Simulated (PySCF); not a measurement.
**NMR shielding calculation, with input and output: C₄H₅FOS**

C₄H₅FOS, SMILES C[S@@](=O)C1=C[C@@H]1F, computed with GIAO PBE0/pcSseg-1 NMR shielding, non-relativistic, gas phase (PySCF 2.14.0).

The geometry comes from this level: GFN2-xTB, coordinate held. Figures and captions count atoms from 1; the log counts them from 0 in places.

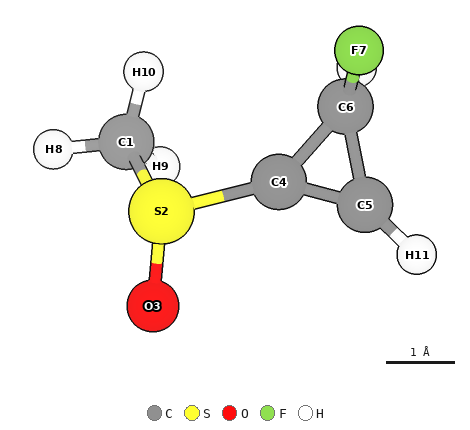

**Figure 1.** The structure as given in the input (ball-and-stick view, seen at a tilt; atoms are numbered from 1 in the order of the input).

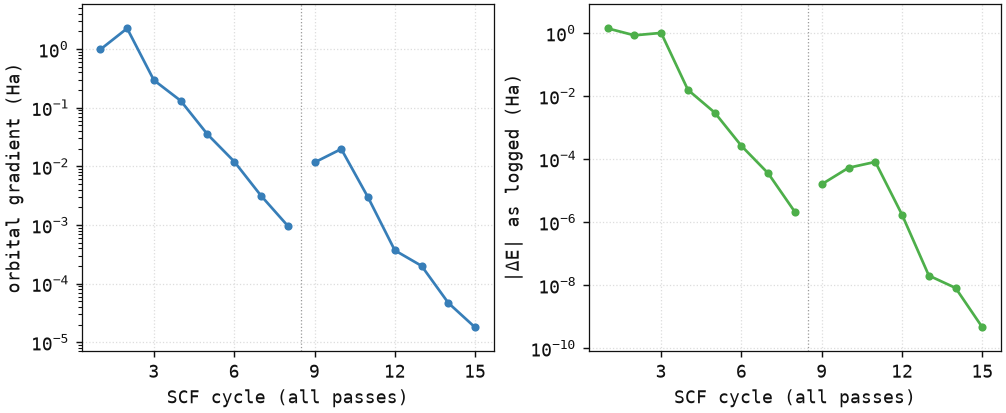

**Figure 2.** Convergence of the self-consistent field: orbital gradient and size of the energy change against the SCF cycle. The dotted line marks the change from a coarse to the final integration grid. The first 8 cycles use a coarse grid, the final grid takes over at cycle 9, and the field converges after 15 cycles in all.

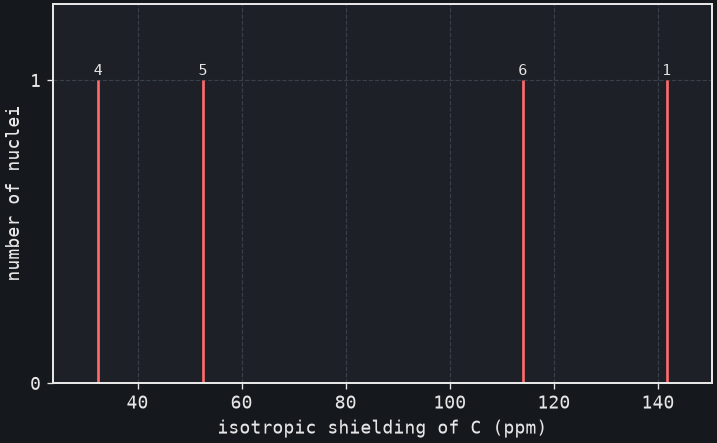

**Figure 3.** Isotropic shieldings of the carbon nuclei in this fixed geometry, labelled by atom number; shielding grows to the right, so chemical shift grows to the left. The least shielded is C4 (32.5 ppm), the most shielded C1 (141.7 ppm).

These pictures come from the run below.

### Input file
```
{"job": {"kind": "nmr", "xc": "PBE0", "basis": "pcSseg-1", "every": 1, "pop": false}, "charge": 0, "multiplicity": 1}
C      1.738141     0.775411     0.169120
S      0.464914     0.730854    -1.177614
O      0.974736    -0.173457    -2.198580
C     -0.672686    -0.227639    -0.177831
C     -1.565683    -1.183086    -0.070308
C     -1.402667    -0.309199     1.115019
F     -2.378184     0.631858     1.377186
H      2.594320     1.322465    -0.212346
H      2.032304    -0.236423     0.425154
H      1.314187     1.290148     1.023201
H     -2.109912    -1.992274    -0.489768
H     -0.957536    -0.613363     2.055189
```

The first line tells a small driver script what to run in PySCF; the rest is the geometry in Å.

Run as:
```bash
OMP_NUM_THREADS=1 python <driver script> task.json out
```

### The program's output
```
coarse grid: 11240 points
cycle   1  E = -727.7462709246  dE =  1.399e+00  |g| = 9.842e-01  |ddm| = 3.410e+00
cycle   2  E = -726.9035718079  dE =  8.427e-01  |g| = 2.255e+00  |ddm| = 4.351e+00
cycle   3  E = -727.9089303584  dE = -1.005e+00  |g| = 2.946e-01  |ddm| = 3.761e+00
cycle   4  E = -727.9245941011  dE = -1.566e-02  |g| = 1.316e-01  |ddm| = 4.252e-01
cycle   5  E = -727.9275712685  dE = -2.977e-03  |g| = 3.524e-02  |ddm| = 1.222e-01
cycle   6  E = -727.9278315180  dE = -2.602e-04  |g| = 1.209e-02  |ddm| = 4.326e-02
cycle   7  E = -727.9278665391  dE = -3.502e-05  |g| = 3.166e-03  |ddm| = 1.384e-02
cycle   8  E = -727.9278686095  dE = -2.070e-06  |g| = 9.678e-04  |ddm| = 3.861e-03
final grid: 106256 points
cycle   9  E = -727.9892470610  dE = -1.585e-05  |g| = 1.165e-02  |ddm| = 3.289e-02
cycle  10  E = -727.9891943343  dE =  5.273e-05  |g| = 1.975e-02  |ddm| = 3.419e-02
cycle  11  E = -727.9892754115  dE = -8.108e-05  |g| = 2.959e-03  |ddm| = 2.403e-02
cycle  12  E = -727.9892771122  dE = -1.701e-06  |g| = 3.690e-04  |ddm| = 2.942e-03
cycle  13  E = -727.9892771322  dE = -2.002e-08  |g| = 2.006e-04  |ddm| = 5.437e-04
cycle  14  E = -727.9892771403  dE = -8.100e-09  |g| = 4.680e-05  |ddm| = 1.817e-04
cycle  15  E = -727.9892771408  dE = -4.543e-10  |g| = 1.790e-05  |ddm| = 5.430e-05
converged SCF energy = -727.9892771408

GIAO shielding tensors (ppm)
atom      isotropic    diamagn.    paramagn.     s11        s22        s33       span
  0 C      141.662     253.194    -111.532    108.201    133.309    183.477     75.276
  1 S      167.491    1050.035    -882.543    -24.514     69.113    457.875    482.390
  2 O      290.951     394.495    -103.544     72.204    314.572    486.077    413.873
  3 C       32.451     263.375    -230.924    -90.777     56.083    132.046    222.823
  4 C       52.580     255.301    -202.721    -71.992     50.384    179.348    251.340
  5 C      114.029     244.779    -130.750     63.925     70.996    207.165    143.240
  6 F      332.976     470.415    -137.439    250.005    320.916    428.008    178.003
  7 H       28.847      28.509       0.339     26.287     26.628     33.626      7.339
  8 H       28.779      30.560      -1.781     25.909     28.049     32.379      6.470
  9 H       29.202      30.535      -1.333     25.156     28.026     34.425      9.268
 10 H       23.626      32.283      -8.657     20.109     24.275     26.493      6.383
 11 H       26.482      30.079      -3.597     21.979     25.680     31.786      9.807
```

### Key numbers

| quantity | value |
| --- | --- |
| outcome | converged |
| total energy | −727.989277 hartree |
| HOMO | −7.11 eV |
| LUMO | −1.10 eV |
| dipole moment | 2.54 D |
| isotropic shielding, C | 32.5 to 141.7 ppm |
| isotropic shielding, S | 167.5 ppm |
| isotropic shielding, O | 291.0 ppm |
| isotropic shielding, F | 333.0 ppm |
| isotropic shielding, H | 23.6 to 29.2 ppm |
| hardware | 1 CPU thread, shared host |
| wall time | 13 s |
| peak memory | 0.8 GiB |

Hardware used: one thread of Arm Neoverse V1. The machine was shared with other jobs.
